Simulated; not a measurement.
# NaHf₂: single-point calculation

NaHf₂ (I4/mmm, 3 atoms in the cell), computed with DFT, PBE, plane waves, PAW, Ueff = 5 eV on Hf d, no spin polarisation.

The structure was built on a prototype by a generator; it need not be a known phase. Figures and captions count atoms from 1; the log counts them from 0 in places.

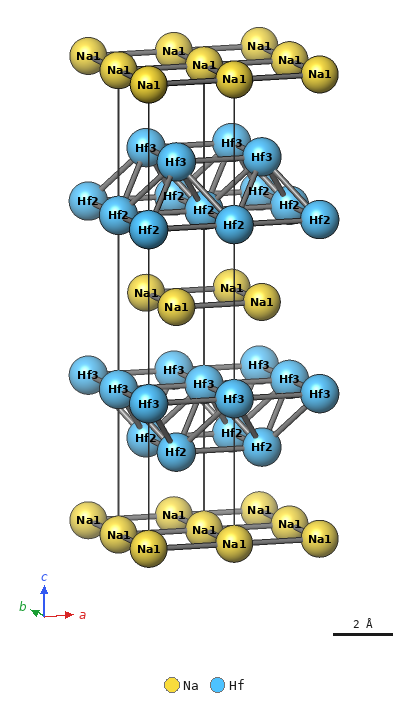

Figure 1. The structure (ball-and-stick view of the cell 2 times as large as that of the calculation, set on its symmetry axes, repeated 2 × 2 × 1, seen slightly off an axis; atoms are numbered from 1 in the order of the input).

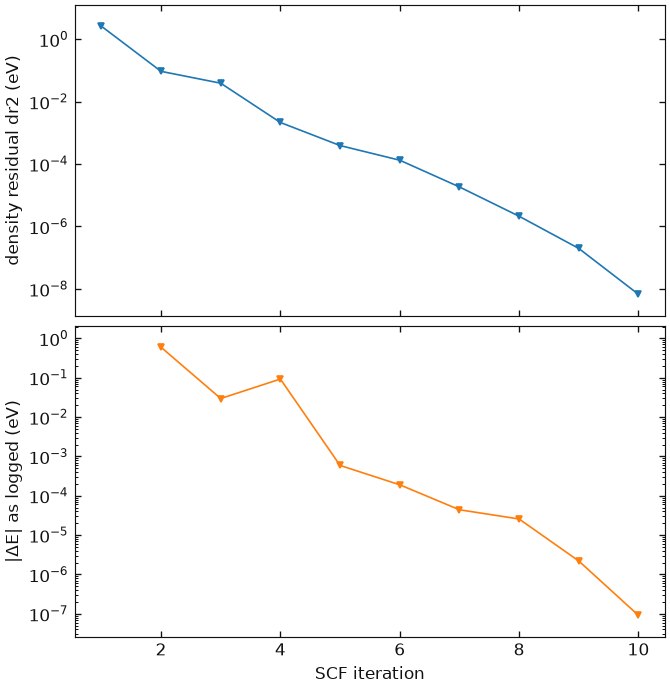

Figure 2. Convergence of the self-consistent field: density residual dr2 and size of the energy change against the SCF iteration. The residual falls at every step.

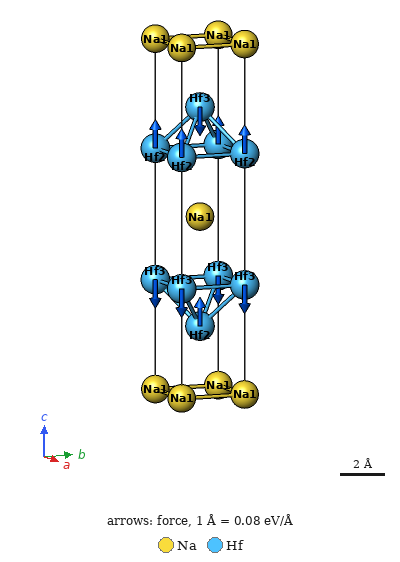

Figure 3. Forces on the atoms as blue arrows (ball-and-stick view of the cell 2 times as large as that of the calculation, set on its symmetry axes, seen slightly off an axis; atoms are numbered from 1 in the order of the input). The largest act on Hf2, Hf3 (0.11 eV/Å). The geometry is not a stationary point of this energy.

The input that produced these results follows, with the program's output.

The input:
```yaml
crystal:
  lattice:
    - [-1.5555896676, 1.5555896676, 8.0801345186]
    - [1.5555896676, -1.5555896676, 8.0801345186]
    - [1.5555896676, 1.5555896676, -8.0801345186]
  atoms:
    - { symbol: Na, position: [0.0, 0.0, 0.0] }
    - { symbol: Hf, position: [0.6874590516, 0.6874590516, 0.0] }
    - { symbol: Hf, position: [0.3125409484, 0.3125409484, 0.0] }
basis:
  ecutwfc: 420
kpoints:
  mp_grid: { grid: [20, 20, 20] }
hamiltonian:
  xc: pbe
  hubbard: { sites: [{ species: Hf, l: d, u_eff: 5.0 }], double_counting: amf }
scf:
  occupations: { method: gaussian, width: 0.1 }
output:
  forces: true
  eigenvalues: true
  stress: true
```

Launch command:
```bash
dft run input.yaml --threads 1 --pin off --max-ram 2560MiB --backend cpu --events-out ev --progress --plain --runs-dir out
```

Output:
```
basis.fft_grid_basis auto: the FFT boxes are laid along the combinations [[1, 0, 1], [0, 1, 1], [0, 0, 1]] of the cell's own vectors, 3.111, 3.111 and 8.374 Å long. The dense box has 24×24×60 points. Along the cell's own vectors, as sized, it would have 60×60×60, 6.25 times as many. Of the 16 symmetry operations that the crystal satisfies within crystal.symmetry.tolerance (time reversal apart; of a slab, those that keep its plane) the dense box along the cell's own vectors carries 16, and the one as laid loses 12 of those. basis.fft_grid_basis: typed keeps the cell's own vectors: state it where this run's energies or levels are differenced outside the engine with another run's, or held beside a run that keeps those vectors.
Na: projections on atomic orbitals take those of the free atom [He] 2s2 2p6 3s1, of charge +0.00 (hamiltonian.pseudopotentials.projection_atoms); the dataset's partial waves leave at most 1.8e-8 of an orbital's norm unspanned inside its sphere
Hf: projections on atomic orbitals take those of the free atom [Kr 4d10] 4f14 5s2 5p6 5d2 6s2, of charge +0.00 (hamiltonian.pseudopotentials.projection_atoms); the dataset's partial waves leave at most 4.9e-5 of an orbital's norm unspanned inside its sphere
Engine: dft, aarch64-unknown-linux-gnu
Pseudopotentials: kind: paw
Pseudopotential: Na, paw, valence charge 9, recommended cutoff 420 eV (normal), Na.paw
Pseudopotential: Hf, paw, valence charge 26, recommended cutoff 420 eV (normal), Hf.paw
Functional definition: PBE
  parameter kappa = 0.804
  parameter beta = 0.06672455060314922
  exchange = pbe_x(kappa = kappa, mu = beta*pi^2/3)
  correlation = pbe_c(beta = beta)
Crystal: 3 atoms, lattice volume = 78.211 Å³
Basis set: ecut = 420 eV, 1527 PW (Γ), FFT grids on a1+a3, a2+a3, a3, exchange–correlation on 48×48×120 points (8 copies of the dense FFT grid, shifted against one another)
Bands: 37, of which v1, the nominal top of the filled ones, is band 31 counted from 1 (30 counted from 0)
Symmetry: 16 space group operations
Space group: I4/mmm (ITA 139), of the structure as read, at distance tolerance 4.3e-5 Å
k-points: 641 of 8000
Non-local potential: Na, projectors of the file, l = 0: 3, l = 1: 2, l = 2: 1
Non-local potential: Hf, projectors of the file, l = 0: 3, l = 1: 2, l = 2: 2, l = 3: 3
PAW form: soft (Blöchl's): semilocal exchange-correlation on the pseudo side does not see the compensation charge
PAW one-centre angular grid: Na, 110 points (default); XC on 64 Gauss nodes
PAW one-centre angular grid: Hf, 590 points (default); XC on 64 Gauss nodes
Initial density: superposition of atomic densities (chi_scale 0.1, normalization cell, long waves of neutral atoms under a Hubbard term (reshape's long-wave potential 0.10 eV rms, cloud 3.41 Å wide))
Initial wavefunctions: pseudopotential atomic-orbital guess
Functional: x = pbe(κ = 0.804, μ = 0.2195149727645171), c = pbe(β = 0.06672455060314922)
SCF iter   1: F=—  HF=-32929.095317 eV  |F-HF|=—  |Δ(HF+E_count)|=         —  Δρ=3.62e-2  dr2=2.62e0  ethr=3.10e-3  ⟨swp⟩=5.1  Hψ=74560  notcnv=0
preconditioner: auto → LDOS  [metal: Δε(μ)=0.005 eV  Ē_g=17.528 eV  σ=0.100 eV  W_gap=0.03  n_scr=22 (ndim 8)  ℏωp=31.1 eV  f_vac=0.027  D(μ)=1.25/eV (n_scr^D=4)  β→1.0]
SCF iter   2: F=—  HF=-32928.499932 eV  |F-HF|=—  |Δ(HF+E_count)|=   5.95e-1  Δρ=1.08e-2  dr2=9.35e-2  ethr=3.10e-3  ⟨swp⟩=3.0  Hψ=51480  notcnv=0  defer=675
SCF iter   3: F=—  HF=-32928.529509 eV  |F-HF|=—  |Δ(HF+E_count)|=   2.96e-2  Δρ=7.29e-3  dr2=3.90e-2  ethr=1.53e-4  ⟨swp⟩=3.0  Hψ=54101  notcnv=0  defer=675
SCF iter   4: F=—  HF=-32928.437058 eV  |F-HF|=—  |Δ(HF+E_count)|=   9.25e-2  Δρ=2.17e-3  dr2=2.15e-3  ethr=6.40e-5  ⟨swp⟩=2.6  Hψ=50135  notcnv=0  defer=675
SCF iter   5: F=—  HF=-32928.437648 eV  |F-HF|=—  |Δ(HF+E_count)|=   5.90e-4  Δρ=1.05e-3  dr2=3.92e-4  ethr=3.53e-6  ⟨swp⟩=2.0  Hψ=41351  notcnv=0  defer=675
SCF iter   6: F=—  HF=-32928.437458 eV  |F-HF|=—  |Δ(HF+E_count)|=   1.90e-4  Δρ=4.21e-4  dr2=1.33e-4  ethr=6.42e-7  ⟨swp⟩=2.0  Hψ=41182  notcnv=0  defer=675
SCF iter   7: F=—  HF=-32928.437502 eV  |F-HF|=—  |Δ(HF+E_count)|=   4.41e-5  Δρ=1.56e-4  dr2=1.85e-5  ethr=2.18e-7  ⟨swp⟩=2.0  Hψ=41116  notcnv=0  defer=675
SCF iter   8: F=—  HF=-32928.437528 eV  |F-HF|=—  |Δ(HF+E_count)|=   2.57e-5  Δρ=5.47e-5  dr2=2.13e-6  ethr=3.03e-8  ⟨swp⟩=2.0  Hψ=35581  notcnv=0  defer=674
SCF iter   9: F=—  HF=-32928.437530 eV  |F-HF|=—  |Δ(HF+E_count)|=   2.20e-6  Δρ=1.48e-5  dr2=1.98e-7  ethr=3.50e-9  ⟨swp⟩=3.0  Hψ=42066  notcnv=0  defer=674
SCF iter  10: F=-32928.437530 eV  HF=-32928.437530 eV  |F-HF|=3.63e-9  |Δ(HF+E_count)|=   9.13e-8  Δρ=3.21e-6  dr2=6.70e-9  ethr=1.64e-10  ⟨swp⟩=10.7  Hψ=108645  notcnv=0
SCF 1 converged in 10 iterations: F = -32928.437530 eV  dr2 = 6.70e-9
  greatest PAW one-centre occupation: 0.999 electrons in one spin orbital (limit 2), on the Na atom at site 0 (counted from 0), in its partial waves of l = 0
SCF converged after 10 iterations
Free energy (F): -32928.437530 eV
Harris-Foulkes:  -32928.437530 eV  (|F-HF|=3.63e-9)
Internal energy: -32928.430050 eV  (E = F + TS)
E sigma→0 (E₀):  -32928.433790 eV
Entropy (-TS):   -0.007480 eV (-2.493 meV/atom)
Fermi energy:    12.034130 eV
--- Per-component energies (eV) ---
  E_band       = -473.174740
  E_kinetic    = 969.034487
  E_local      = -17090.682985  (includes V_loc(G=0)·N_el)
  E_nonlocal   = -2373.326294
  E_hartree    = 7899.943754
  E_xc         = -638.515920
  E_vxc        = -581.510420  (∫ρ·V_xc dr)
  E_hubbard    = -0.034370  (on-site DFT+U / exact-exchange correction)
  E_vhub       = -0.068735  (the Hubbard potential's part of the band-sum identity)
  E_paw        = -14118.871496  (= ΣΔE_a)
  E_vpaw       = 2803.491816  (= ΣTr[D̂ρ^β])
  E_aug_tail   = -0.000021  (compensation charges beyond the density's cutoff)
  E_ewald      = -7575.977205
  E_smearing   = -0.007480  (= −TS)
  E_closure    = 0.000000  (closes the sum)
  Σ components = -32928.437530   (vs F -32928.437530, Δ=0.00e0)
DFT+U double counting: amf (around mean field; hamiltonian.hubbard.double_counting)
--- Forces (eV/Å), atoms counted from 1 ---
  atom   1  Na     0.00000000    -0.00000000     0.00000000
  atom   2  Hf     0.00000000    -0.00000000     0.10929677
  atom   3  Hf    -0.00000000     0.00000000    -0.10929677
  max |Σ_I F_I| component: 4.34e-19 eV/Å
--- Stress (GPa, compression-positive) ---
        0.229159       0.000000       0.000000
        0.000000       0.229159      -0.000000
        0.000000       0.000000      -0.410730
  P = ⅓ Tr σ = 0.0159 GPa (0.159 kbar)
--- Band table (eV; the first three rows and the last of 641) ---
  k-point 0: bands = ["-49.7941", "-49.7122", "-40.2657", "-18.7080", "-18.3284", "-18.3284", "-18.1454", "-18.0595", "-18.0595", "-12.1658", "-12.1658", "-12.1395", "0.2400", "0.2644", "0.2644", "0.2677", "0.2848", "0.2848", "0.2897", "0.2980", "0.3027", "0.3140", "0.3140", "0.3300", "0.3351", "0.3351", "5.8757", "8.2852", "9.8939", "10.1978", "11.2499", "12.5680", "14.3013", "14.3013", "15.5446", "16.7602", "17.1738"]
  k-point 1: bands = ["-49.7916", "-49.7116", "-40.2653", "-18.7048", "-18.3507", "-18.3415", "-18.1306", "-18.0744", "-18.0686", "-12.1685", "-12.1681", "-12.1388", "0.2414", "0.2637", "0.2650", "0.2681", "0.2840", "0.2844", "0.2894", "0.2988", "0.3034", "0.3129", "0.3137", "0.3304", "0.3336", "0.3342", "5.9929", "8.3904", "9.9584", "10.2689", "11.2715", "12.6202", "14.2124", "14.3569", "15.3383", "16.3001", "16.9232"]
  k-point 2: bands = ["-49.7843", "-49.7101", "-40.2643", "-18.6965", "-18.3989", "-18.3796", "-18.1161", "-18.1040", "-18.0952", "-12.1763", "-12.1750", "-12.1368", "0.2457", "0.2626", "0.2667", "0.2686", "0.2822", "0.2835", "0.2880", "0.3007", "0.3053", "0.3113", "0.3130", "0.3294", "0.3306", "0.3320", "6.3371", "8.6982", "10.1441", "10.4745", "11.3381", "12.7718", "13.9738", "14.4942", "14.7619", "15.7807", "16.9276"]
  k-point 640: bands = ["-49.7940", "-49.7122", "-40.2654", "-18.7082", "-18.3284", "-18.3284", "-18.1453", "-18.0595", "-18.0595", "-12.1658", "-12.1658", "-12.1396", "0.2400", "0.2644", "0.2644", "0.2677", "0.2848", "0.2848", "0.2897", "0.2981", "0.3027", "0.3140", "0.3140", "0.3300", "0.3351", "0.3351", "5.9999", "7.9431", "9.6455", "10.1963", "12.2825", "12.5730", "14.2973", "14.2973", "15.6152", "15.8357", "16.7604"]
Occupation matrices written to [file]
```

Results in brief:

| quantity | value |
| --- | --- |
| outcome | converged |
| space group (tolerance 0.01 Å) | I4/mmm (139) |
| electrons treated | 61 |
| free energy | −32928.4375 eV |
| Fermi energy | 12.034 eV |
| gap on the k-point mesh | none (metallic) |
| pressure | 0.02 GPa |
| largest force (length of the vector) | 0.109 eV/Å |
| hardware | 1 thread of Arm Neoverse V1, 24 GiB of memory available, shared host |
| wall time | 2.4 min |
| peak memory | 2.4 GiB |

Remarks:

Settings chosen away from the usual ones: hamiltonian.hubbard set to {"sites": [{"species": "Hf", "l": "d", "u_eff": 5.0}], "double_counting": "amf"}. Spin–orbit coupling is left out, which matters for Hf.
